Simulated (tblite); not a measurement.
C3H10Si2: dissociation calculation

System: C3H10Si2.
Method: IPEA1-xTB, R-SCC (tblite 0.8.0).

The geometry comes from this level: PBE0-D4/def2-TZVP.

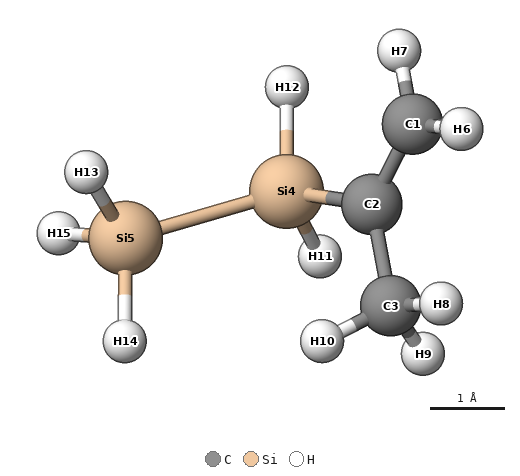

**Figure 1.** The structure as given in the input (ball-and-stick view, seen at a tilt; atoms are numbered from 1 in the order of the input). Bond lengths as drawn: C–C 1.33 to 1.50 Å, C–H 1.09 Å, C–Si 1.87 Å, H–Si 1.49 Å and Si–Si 2.34 Å.

**Results in brief**

| quantity | value |
| --- | --- |
| outcome | converged |
| total energy | −16.620236 hartree |
| basis functions | 53 |
| largest force | 1.354 eV/Å |
| HOMO | −11.33 eV |
| LUMO | −7.19 eV |
| dipole moment | 1.59 D |
| hardware | 1 thread of Intel Xeon @ 2.50GHz (Skylake/Cascade Lake), 189 GiB of memory available, shared host |
| wall time | 0.83 s |
| peak memory | 0.07 GiB |

**Input (xtb_job.py)**
```python
import json
import numpy as np
from tblite.interface import Calculator
from tblite.interface import symbols_to_numbers

symbols = list(map(str, np.loadtxt("input.xyz", skiprows=2, usecols=0, dtype=str, ndmin=1)))
numbers = np.array(symbols_to_numbers(symbols))
positions = np.loadtxt("input.xyz", skiprows=2, usecols=(1, 2, 3), ndmin=2) / 0.5291772

def run(atoms, charge, uhf):
    tb = Calculator("IPEA1-xTB", numbers[atoms], positions[atoms], charge=charge, uhf=uhf)
    tb.set("verbosity", 0)
    return tb.singlepoint()

wfn = run(list(range(len(numbers))), 0, 0)
a, b = [0, 1, 2, 3, 4, 5, 7, 8, 9, 10, 11, 12, 13, 14], [6]  # atoms on either side of the bond
channels = [[0, 1, 0, 1], [1, 0, -1, 0]]  # charge and unpaired electrons of a, then of b
print(f"whole molecule: E = {wfn.get('energy'):.8f} Eh")
print("fragment a:", " ".join(symbols[i] for i in a), "  fragment b:", " ".join(symbols[i] for i in b))
de = []
for qa, na, qb, nb in channels:
    ea, eb = run(a, qa, na).get("energy"), run(b, qb, nb).get("energy")
    de.append(float(ea + eb - wfn.get("energy")))
    print(f"a({qa:+d}, {na}) + b({qb:+d}, {nb}): E(a) = {ea:.6f}, E(b) = {eb:.6f} Eh, snapping energy {de[-1] * 27.211386:.3f} eV")
out = {k: np.asarray(wfn.get(k)).tolist() for k in ("energy", "gradient", "charges", "dipole", "orbital-energies", "orbital-occupations")}
out.update(symbols=symbols, positions=(positions * 0.529177210903).tolist(), snap=de)
json.dump(out, open("results.json", "w"))
```

**File input.xyz**
```
15

C     -0.650000     1.359300     1.574600
C     -0.715200     0.472200     0.582900
C     -1.652000     0.642800    -0.575100
Si     0.409200    -1.024400     0.605000
Si     1.942400    -0.935800    -1.165200
H     -1.277500     2.248600     1.582700
H      0.024900     1.236800     2.415400
H     -2.247600     1.553700    -0.477200
H     -2.336700    -0.207400    -0.655200
H     -1.107100     0.691800    -1.523300
H     -0.396000    -2.271400     0.455500
H      1.139400    -1.078400     1.901100
H      2.827300     0.252900    -1.027600
H      1.225600    -0.833200    -2.467000
H      2.791200    -2.158200    -1.197400
```

Run as:
```bash
python xtb_job.py
```

**The program's output**
```
whole molecule: E = -16.62023609 Eh
fragment a: C C C Si Si H H H H H H H H H   fragment b: H
a(+0, 1) + b(+0, 1): E(a) = -15.920269, E(b) = -0.386674 Eh, snapping energy 8.525 eV
a(+1, 0) + b(-1, 0): E(a) = -15.466344, E(b) = -0.620929 Eh, snapping energy 14.503 eV
```

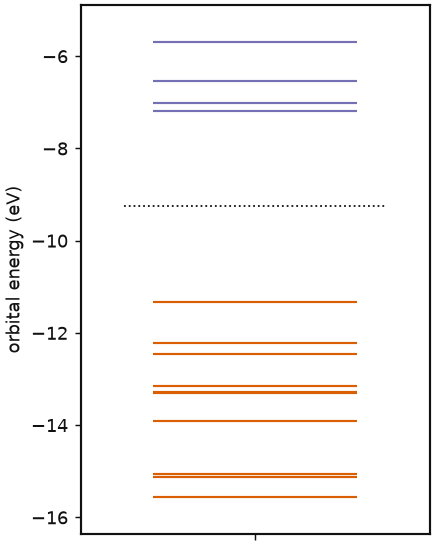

**Figure 2.** Orbital energies near the frontier; the dotted line parts filled from empty levels, and levels within 0.02 eV of each other stand side by side. Highest filled −11.33 eV, lowest empty −7.19 eV, 4.14 eV apart.

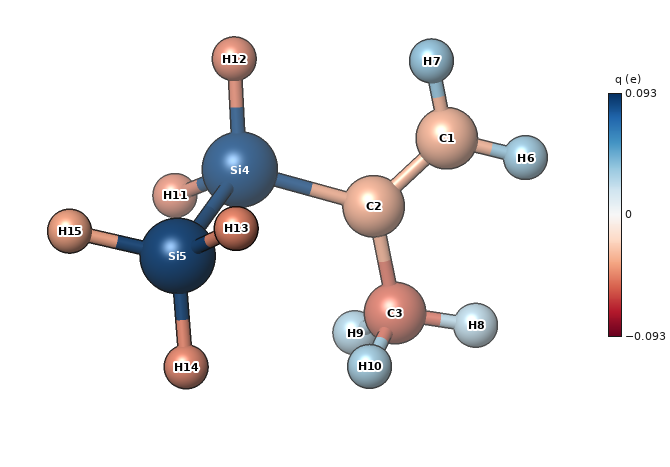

**Figure 3.** Mulliken charges, as the colour of each atom (ball-and-stick view, seen at a tilt; atoms are numbered from 1 in the order of the input). By element: C −0.05 to −0.04, Si +0.08 to +0.09 and H −0.05 to +0.04 e.
